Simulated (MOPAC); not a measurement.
## Frequency calculation, with input and output: CH5AlClN (part 1 of 2)

CH5AlClN, computed with PM7-HH, closed shell, dispersion built in (MOPAC 23.2.5).

The geometry was optimised with PM7-HH.

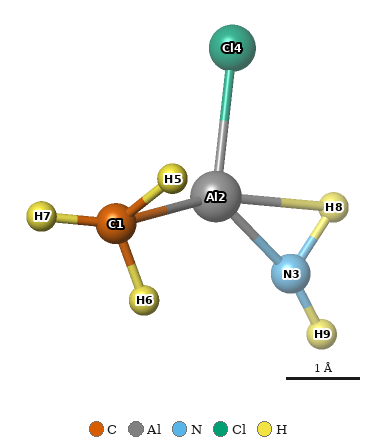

Figure 1. The input geometry (ball-and-stick view, seen at a tilt; atoms are numbered from 1 in the order of the input). Sticks mark near contacts. Bond lengths as drawn: Al–C 2.02 Å, Al–Cl 2.08 Å, Al–H 1.95 Å, Al–N 1.66 Å, C–H 1.07 to 1.15 Å and H–N 1.00 to 1.14 Å.

**Input file (mol.mop)**
```
pm7-hh thermo(200,600,200) force aux(precision=6) t=10m threads=1
PM7-HH frequencies

C     -0.388645 1     1.392896 1    -0.705199 1
Al    -0.216596 1    -0.526879 1    -0.096638 1
N      0.631271 1    -1.133970 1     1.188769 1
Cl    -1.064093 1    -1.844127 1    -1.462503 1
H      0.231896 1     0.938819 1    -1.558362 1
H      0.229884 1     1.508507 1     0.252650 1
H     -1.058185 1     2.187664 1    -0.960871 1
H      0.527531 1    -2.151923 1     0.694556 1
H      1.129001 1    -1.219885 1     2.048098 1
```

Hardware: 1 thread of Arm Neoverse N1, 90 GiB of memory available, shared host.

Launch command:
```bash
mopac mol.mop
```

**Log**
```
MOPAC v23.2.5
PM7-HH CALCULATION RESULTS

 *  PM7        - The PM7 Hamiltonian to be used
 *  FORCE      - FORCE CALCULATION SPECIFIED
 *  THREADS=1  - MULTI-THREADING NOT USED
 *  AUX        - OUTPUT AUXILIARY INFORMATION
 *  THERMO     - THERMODYNAMIC QUANTITIES TO BE CALCULATED
pm7-hh thermo(200,600,200) force aux(precision=6) t=10m threads=1
 PM7-HH frequencies

   ATOM   CHEMICAL          X               Y               Z
  NUMBER   SYMBOL      (ANGSTROMS)     (ANGSTROMS)     (ANGSTROMS)

     1       C         -0.38864500  *   1.39289600  *  -0.70519900  *
     2      Al         -0.21659600  *  -0.52687900  *  -0.09663800  *
     3       N          0.63127100  *  -1.13397000  *   1.18876900  *
     4      Cl         -1.06409300  *  -1.84412700  *  -1.46250300  *
     5       H          0.23189600  *   0.93881900  *  -1.55836200  *
     6       H          0.22988400  *   1.50850700  *   0.25265000  *
     7       H         -1.05818500  *   2.18766400  *  -0.96087100  *
     8       H          0.52753100  *  -2.15192300  *   0.69455600  *
     9       H          1.12900100  *  -1.21988500  *   2.04809800  *

          CARTESIAN COORDINATES

    NO.       ATOM           X           Y           Z

     1         C         -0.3886      1.3929     -0.7052
     2        Al         -0.2166     -0.5269     -0.0966
     3         N          0.6313     -1.1340      1.1888
     4        Cl         -1.0641     -1.8441     -1.4625
     5         H          0.2319      0.9388     -1.5584
     6         H          0.2299      1.5085      0.2526
     7         H         -1.0582      2.1877     -0.9609
     8         H          0.5275     -2.1519      0.6946
     9         H          1.1290     -1.2199      2.0481

           Empirical Formula: C H5 N Al Cl  =     9 atoms

      MOLECULAR POINT GROUP   :   C1

      RHF CALCULATION, NO. OF DOUBLY OCCUPIED LEVELS = 12

          HEAT OF FORMATION =     -72.997390 KCALS/MOLE

          CARTESIAN COORDINATE DERIVATIVES

   NUMBER  ATOM         X            Y            Z

     1       C     -0.006755    -0.003027     0.008920
     2      Al     -0.003932    -0.000642     0.002903
     3       N      0.002164     0.010752    -0.000211
     4      Cl      0.001939    -0.006431    -0.001004
     5       H     -0.001189    -0.001319    -0.005950
     6       H     -0.000332     0.004709    -0.001561
     7       H      0.000132    -0.000475    -0.002036
     8       H      0.007972     0.000694    -0.001115
     9       H      0.000002    -0.004260     0.000052

 DIPOLE           X         Y         Z       TOTAL
 POINT-CHG.     2.190     3.569    -0.432     4.209
 HYBRID         0.051     0.293    -0.295     0.418
 SUM            2.241     3.861    -0.726     4.523

          GRADIENT NORM =   0.02182

          TIME FOR SCF CALCULATION =    0.02

          TIME FOR DERIVATIVES     =    0.00

          MOLECULAR WEIGHT =   93.49

          ROTATIONAL CONSTANTS IN CM(-1)

          A =    0.18019759   B =    0.11188506   C =    0.06983314

           PRINCIPAL MOMENTS OF INERTIA IN UNITS OF 10**(-40)*GRAM-CM**2

          A =      155.3448   B =      250.1920   C =      400.8520

          ORIENTATION OF MOLECULE IN FORCE CALCULATION

    NO.       ATOM         X         Y         Z

     1          C      -2.1731    0.4983    0.1082
     2         Al      -0.1518    0.4983    0.1082
     3          N       0.8840    1.7894    0.1082
     4         Cl       0.6159   -1.4146   -0.1565
     5          H      -1.9458    0.0877   -0.9401
     6          H      -1.9418    1.6183    0.1830
     7          H      -3.0619    0.1435    0.5871
     8          H       1.6932    1.0587   -0.2119
     9          H       1.2667    2.7052    0.1999

    FIRST DERIVATIVES WILL BE USED IN THE CALCULATION OF SECOND DERIVATIVES

          ESTIMATED TIME TO COMPLETE CALCULATION =        1.05 SECONDS

    FOR POINT-GROUP C1   THERE ARE   1 UNIQUE SYMMETRY FUNCTIONS.

 STEP:   1 TIME =     0.02 SECS, INTEGRAL =      0.02 TIME LEFT:    599.96
 STEP:   2 TIME =     0.02 SECS, INTEGRAL =      0.03 TIME LEFT:    599.95
 STEP:   3 TIME =     0.01 SECS, INTEGRAL =      0.04 TIME LEFT:    599.94
 STEP:   4 TIME =     0.02 SECS, INTEGRAL =      0.06 TIME LEFT:    599.92
 STEP:   5 TIME =     0.02 SECS, INTEGRAL =      0.07 TIME LEFT:    599.91
 STEP:   6 TIME =     0.02 SECS, INTEGRAL =      0.09 TIME LEFT:    599.89
 STEP:   7 TIME =     0.02 SECS, INTEGRAL =      0.11 TIME LEFT:    599.88
 STEP:   8 TIME =     0.02 SECS, INTEGRAL =      0.12 TIME LEFT:    599.86
 STEP:   9 TIME =     0.02 SECS, INTEGRAL =      0.14 TIME LEFT:    599.84
 STEP:  10 TIME =     0.02 SECS, INTEGRAL =      0.15 TIME LEFT:    599.83
 STEP:  11 TIME =     0.02 SECS, INTEGRAL =      0.17 TIME LEFT:    599.81
 STEP:  12 TIME =     0.01 SECS, INTEGRAL =      0.18 TIME LEFT:    599.80
 STEP:  13 TIME =     0.02 SECS, INTEGRAL =      0.20 TIME LEFT:    599.79
 STEP:  14 TIME =     0.01 SECS, INTEGRAL =      0.21 TIME LEFT:    599.77
 STEP:  15 TIME =     0.01 SECS, INTEGRAL =      0.22 TIME LEFT:    599.76
 STEP:  16 TIME =     0.01 SECS, INTEGRAL =      0.23 TIME LEFT:    599.75
 STEP:  17 TIME =     0.01 SECS, INTEGRAL =      0.24 TIME LEFT:    599.74
 STEP:  18 TIME =     0.01 SECS, INTEGRAL =      0.25 TIME LEFT:    599.73
 STEP:  19 TIME =     0.01 SECS, INTEGRAL =      0.27 TIME LEFT:    599.71
 STEP:  20 TIME =     0.01 SECS, INTEGRAL =      0.27 TIME LEFT:    599.71
 STEP:  21 TIME =     0.01 SECS, INTEGRAL =      0.29 TIME LEFT:    599.70
 STEP:  22 TIME =     0.01 SECS, INTEGRAL =      0.30 TIME LEFT:    599.68
 STEP:  23 TIME =     0.01 SECS, INTEGRAL =      0.31 TIME LEFT:    599.67
 STEP:  24 TIME =     0.01 SECS, INTEGRAL =      0.32 TIME LEFT:    599.66
 STEP:  25 TIME =     0.01 SECS, INTEGRAL =      0.33 TIME LEFT:    599.65
 STEP:  26 TIME =     0.01 SECS, INTEGRAL =      0.34 TIME LEFT:    599.64
 STEP:  27 TIME =     0.01 SECS, INTEGRAL =      0.36 TIME LEFT:    599.62

(To convert to Hartree/Bohr^2, multiply by (10^(-21) x N x a0^2)/(4.184 x 627.51) =  0.0642)

           FORCE MATRIX IN MILLIDYNES/ANGSTROM

                  C  1      Al  2       N  3      Cl  4       H  5       H  6
 ------------------------------------------------------------------------------
     C    1  11.295661
    Al    2   4.639714  11.009185
     N    3   0.428618   6.197583  12.159470
    Cl    4   0.440650   2.521256   0.592324   3.333244
     H    5   3.036271   0.669009   0.071027   0.108410   3.861963
     H    6   3.060685   0.725974   0.119660   0.063962   0.560506   3.897954
     H    7   3.741654   0.328113   0.027856   0.035979   0.538982   0.540488
     H    8   0.036764   1.247873   2.868085   0.188437   0.025269   0.020848
     H    9   0.031829   0.487262   4.080563   0.017008   0.007341   0.009440

                  H  7       H  8       H  9
 ------------------------------------------
     H    7   4.421558
     H    8   0.005568   3.826745
     H    9   0.004387   0.794013   4.627413

          HEAT OF FORMATION =     -72.997390 KCALS/MOLE

          ZERO POINT ENERGY      36.448 KCAL/MOL

           NORMAL COORDINATE ANALYSIS (Total motion = 1 Angstrom)

   Root No.       1         2         3         4         5         6         7         8

                 1 A       2 A       3 A       4 A       5 A       6 A       7 A       8 A

                 125.0     174.3     232.2     236.7     288.9     491.4     537.7     640.7

           1    0.0030   -0.0490    0.0022   -0.0377   -0.0114   -0.0054    0.0340    0.0014
           2    0.0161    0.1248   -0.0048   -0.0483   -0.0168    0.0311   -0.0320    0.0373
           3   -0.0007    0.0158   -0.0550   -0.0017    0.0125   -0.0388   -0.0022    0.0302
           4    0.0040   -0.0514   -0.0011   -0.0387   -0.0089    0.0152    0.0299    0.0023
           5   -0.0099   -0.0414   -0.0041    0.0238    0.0094   -0.0204   -0.0870   -0.0173
           6   -0.0094   -0.0004    0.1178   -0.0006   -0.0193    0.0179   -0.0123   -0.0109
           7   -0.0182   -0.0239   -0.0002    0.0804    0.0188   -0.0049   -0.0003    0.0020
           8    0.0065   -0.0598   -0.0057   -0.0725   -0.0152   -0.0116   -0.0469   -0.0145
           9   -0.0097   -0.0060   -0.0800   -0.0039   -0.0061   -0.0020   -0.0071   -0.0041
          10    0.0041    0.0695   -0.0017    0.0093    0.0015   -0.0014   -0.0367   -0.0025
          11   -0.0070    0.0042    0.0078    0.0375    0.0097    0.0116    0.0905    0.0088
          12    0.0092   -0.0035   -0.0271    0.0067   -0.0003   -0.0004    0.0117    0.0011
          13   -0.0097   -0.0844    0.1215   -0.0006   -0.0858   -0.2064   -0.0288    0.2756
          14    0.3435    0.0514    0.0242    0.0279    0.0259    0.0502   -0.0198   -0.0404
          15   -0.1294    0.0353   -0.0449   -0.0278   -0.0108   -0.0496   -0.0079    0.0664
          16    0.0090    0.0858    0.0122   -0.0844   -0.0257   -0.2038    0.2403   -0.2582
          17   -0.0090    0.1071   -0.0062   -0.0418   -0.0142    0.0375   -0.0520    0.0487
          18    0.3391   -0.0349   -0.0049    0.0699    0.0405   -0.0917    0.0496   -0.0508
          19    0.0081   -0.1023   -0.0751   -0.0293    0.0366    0.2149   -0.0444   -0.0062
          20   -0.1317    0.2653    0.0051   -0.1228   -0.0551   -0.1638    0.1394   -0.1554
          21   -0.1002    0.0193   -0.1920   -0.0405    0.0749    0.2401   -0.0298   -0.1270
          22   -0.0126   -0.0254    0.0078   -0.0315    0.1186   -0.0106    0.0753    0.0437
          23    0.0162   -0.0605   -0.0660   -0.1135   -0.1368    0.0099    0.0950    0.0427
          24   -0.0249    0.0192    0.0746   -0.1933    0.5021   -0.0603    0.0098    0.0452
          25   -0.0268   -0.0252   -0.0035    0.1883    0.0160   -0.0222   -0.1547   -0.0728
          26    0.0103   -0.0588    0.0145   -0.1228   -0.0006   -0.0035    0.0148    0.0151
          27   -0.0121   -0.0095   -0.2655    0.0492   -0.1433   -0.0134    0.0232    0.0173

   Root No.       9        10        11        12        13        14        15        16

                 9 A      10 A      11 A      12 A      13 A      14 A      15 A      16 A

                 750.7     895.8     911.2    1113.6    1162.1    1387.2    1408.7    1734.0

           1   -0.0454    0.0490    0.0854    0.0043   -0.0614   -0.0703    0.0115    0.0004
           2   -0.0091    0.0008    0.0026    0.0139    0.0313   -0.0210   -0.0328    0.0001
           3   -0.0055   -0.0050   -0.0060   -0.0133   -0.0419    0.0153   -0.0309   -0.0000
           4   -0.0127   -0.0218   -0.0457   -0.0595    0.0204    0.0162   -0.0034    0.0010
           5    0.0071    0.0083    0.0235   -0.0636    0.0117    0.0027   -0.0018    0.0060
           6    0.0088    0.0146   -0.0031   -0.0005    0.0003   -0.0001   -0.0006    0.0009
           7    0.0694   -0.0207   -0.0063    0.0699   -0.0142   -0.0056    0.0020   -0.0477
           8   -0.0011   -0.0089   -0.0459    0.1109   -0.0181   -0.0054    0.0012   -0.0296
           9   -0.0161   -0.0656    0.0250    0.0037   -0.0033    0.0002   -0.0007    0.0049
          10    0.0044    0.0000    0.0008   -0.0004    0.0002   -0.0003   -0.0001   -0.0000
          11   -0.0149   -0.0007   -0.0027    0.0007   -0.0001    0.0005    0.0000   -0.0010
          12   -0.0018   -0.0008   -0.0001   -0.0001   -0.0003   -0.0001   -0.0000   -0.0001
          13   -0.0926    0.0472    0.1211    0.1321    0.1498    0.2640    0.1930   -0.0056
          14    0.0143    0.0192    0.0068   -0.0462   -0.2355    0.2792    0.0596   -0.0003
          15   -0.0107   -0.0216   -0.0238    0.0141    0.1328   -0.0836   -0.0146    0.0010
          16   -0.0082    0.0673    0.1358    0.1190    0.1611    0.1808   -0.2624   -0.0031
          17   -0.0127    0.0131    0.0209   -0.0016   -0.0564   -0.0056    0.0049    0.0011
          18    0.0205   -0.0158   -0.0106    0.0397    0.2662   -0.2578    0.1700    0.0001
          19   -0.0511    0.0964    0.1739    0.1206    0.0907    0.0487   -0.0048   -0.0005
          20    0.0168   -0.0311   -0.0585   -0.0951   -0.1053   -0.0206    0.3517    0.0004
          21    0.0096    0.0464    0.0868    0.0965    0.1285    0.1651    0.2355   -0.0017
          22    0.1916    0.0423    0.0113   -0.0249    0.0062    0.0048    0.0016    0.2658
          23    0.2977   -0.0008    0.0573    0.0559   -0.0178   -0.0092    0.0035    0.4293
          24    0.0096    0.1293   -0.0590    0.0190    0.0001   -0.0007    0.0041    0.0220
          25   -0.2757    0.0328   -0.1764    0.2383   -0.0303   -0.0057    0.0026    0.3777
          26    0.1402   -0.0850    0.0452    0.0575   -0.0152   -0.0060    0.0013   -0.1463
          27    0.0856    0.4708   -0.1856   -0.0472    0.0188   -0.0005    0.0003   -0.1110

   Root No.      17        18        19        20        21

                17 A      18 A      19 A      20 A      21 A

                2533.7    2552.6    2643.7    2817.2    2858.4

           1    0.0004    0.0010   -0.0262   -0.0350    0.0026
           2   -0.0041   -0.0394   -0.0215   -0.0104    0.0003
           3   -0.0025   -0.0312    0.0247    0.0144   -0.0006
           4   -0.0092    0.0006    0.0056   -0.0012   -0.0006
           5   -0.0047   -0.0014   -0.0009    0.0004   -0.0004
           6    0.0013   -0.0017    0.0010   -0.0002    0.0001
           7   -0.0218    0.0012   -0.0004   -0.0005   -0.0236
           8    0.0379   -0.0023   -0.0004   -0.0020   -0.0428
           9    0.0122   -0.0005   -0.0002   -0.0002   -0.0029
          10   -0.0001    0.0000   -0.0001    0.0001   -0.0001
          11    0.0005   -0.0002    0.0002   -0.0002    0.0003
          12    0.0001   -0.0000    0.0000   -0.0000    0.0000
          13   -0.0039   -0.0386    0.0196   -0.0321    0.0025
          14    0.0108    0.1552   -0.1682    0.0544   -0.0058
          15    0.0334    0.4200   -0.3228    0.1334   -0.0127
          16    0.0021    0.0385    0.0264   -0.0340    0.0026
          17    0.0504    0.3969    0.4046   -0.1483    0.0175
          18    0.0027    0.0111    0.0661   -0.0118    0.0013
          19    0.0055   -0.0067    0.1384    0.5003   -0.0317
          20   -0.0016   -0.0334    0.0449    0.2117   -0.0135
          21   -0.0050   -0.0203   -0.0643   -0.2864    0.0180
          22    0.6137   -0.0428   -0.0104    0.0032    0.0910
          23   -0.3356    0.0219    0.0049   -0.0038   -0.0977
          24   -0.2061    0.0139    0.0018   -0.0013   -0.0398
          25   -0.0715    0.0044   -0.0014    0.0129    0.2513
          26   -0.0917    0.0049   -0.0052    0.0352    0.6887
          27   -0.0021   -0.0001   -0.0004    0.0038    0.0766

           MASS-WEIGHTED COORDINATE ANALYSIS (NORMAL COORDINATES)

   Root No.       1         2         3         4         5         6         7         8

                 1 A       2 A       3 A       4 A       5 A       6 A       7 A       8 A

                 125.0     174.3     232.2     236.7     288.9     491.4     537.7     640.7

           1    0.0191   -0.2046    0.0093   -0.1931   -0.0656   -0.0339    0.1352    0.0094
           2    0.1012    0.5210   -0.0203   -0.2474   -0.0969    0.1969   -0.1272    0.2573
           3   -0.0043    0.0658   -0.2325   -0.0089    0.0717   -0.2457   -0.0089    0.2084
           4    0.0375   -0.3217   -0.0068   -0.2973   -0.0767    0.1447    0.1781    0.0237
           5   -0.0933   -0.2588   -0.0258    0.1828    0.0815   -0.1937   -0.5182   -0.1786
           6   -0.0892   -0.0026    0.7466   -0.0049   -0.1663    0.1702   -0.0735   -0.1125
           7   -0.1240   -0.1076   -0.0008    0.4445    0.1171   -0.0335   -0.0012    0.0150
           8    0.0442   -0.2696   -0.0258   -0.4009   -0.0946   -0.0797   -0.2013   -0.1081
           9   -0.0658   -0.0270   -0.3652   -0.0217   -0.0381   -0.0139   -0.0306   -0.0308
          10    0.0440    0.4983   -0.0120    0.0817    0.0147   -0.0148   -0.2504   -0.0296
          11   -0.0759    0.0298    0.0564    0.3299    0.0955    0.1260    0.6182    0.1041
          12    0.0993   -0.0250   -0.1970    0.0587   -0.0031   -0.0045    0.0798    0.0128
          13   -0.0176   -0.1021    0.1488   -0.0009   -0.1430   -0.3788   -0.0332    0.5506
          14    0.6274    0.0622    0.0297    0.0414    0.0432    0.0922   -0.0228   -0.0807
          15   -0.2363    0.0427   -0.0550   -0.0413   -0.0180   -0.0910   -0.0091    0.1326
          16    0.0165    0.1037    0.0150   -0.1253   -0.0428   -0.3740    0.2767   -0.5158
          17   -0.0164    0.1295   -0.0076   -0.0621   -0.0238    0.0688   -0.0599    0.0972
          18    0.6193   -0.0423   -0.0061    0.1037    0.0675   -0.1683    0.0571   -0.1016
          19    0.0148   -0.1237   -0.0920   -0.0435    0.0610    0.3943   -0.0512   -0.0125
          20   -0.2406    0.3208    0.0063   -0.1822   -0.0918   -0.3006    0.1605   -0.3106
          21   -0.1829    0.0234   -0.2351   -0.0600    0.1249    0.4407   -0.0343   -0.2538
          22   -0.0229   -0.0307    0.0096   -0.0467    0.1977   -0.0194    0.0868    0.0874
          23    0.0295   -0.0731   -0.0808   -0.1684   -0.2281    0.0181    0.1094    0.0853
          24   -0.0454    0.0233    0.0913   -0.2869    0.8374   -0.1107    0.0113    0.0903
          25   -0.0490   -0.0305   -0.0043    0.2794    0.0267   -0.0407   -0.1781   -0.1454
          26    0.0189   -0.0710    0.0178   -0.1822   -0.0009   -0.0064    0.0171    0.0303
          27   -0.0221   -0.0115   -0.3252    0.0730   -0.2390   -0.0245    0.0268    0.0345

   Root No.       9        10        11        12        13        14        15        16

                 9 A      10 A      11 A      12 A      13 A      14 A      15 A      16 A

                 750.7     895.8     911.2    1113.6    1162.1    1387.2    1408.7    1734.0
```

Timing: the MOPAC run behind this (9 atoms in its input) took 0.41 s of wall time on one thread of Arm Neoverse N1. The machine was shared with other jobs.
